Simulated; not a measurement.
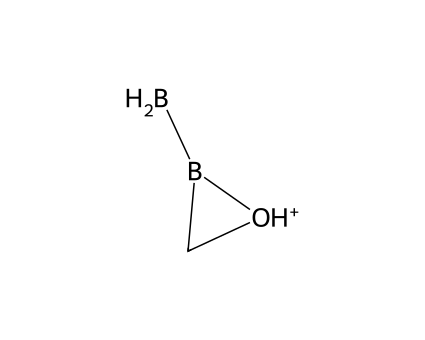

Source: calculation with the program.

State: charge +1, singlet.

### Give its SMILES.

BB1C[OH+]1

### Give the formula, hydrogens included.

CH5B2O, charge +1.

### An optimisation with PBE0-D4/def2-TZVP gave a structure of which point group?

C1.

Run time: the PBE0-D4/def2-TZVP relaxation behind this (9 atoms in its input) took 20 s of wall time on 2 threads of Intel Xeon 6975P-C. The host was shared, and the program was a development build.
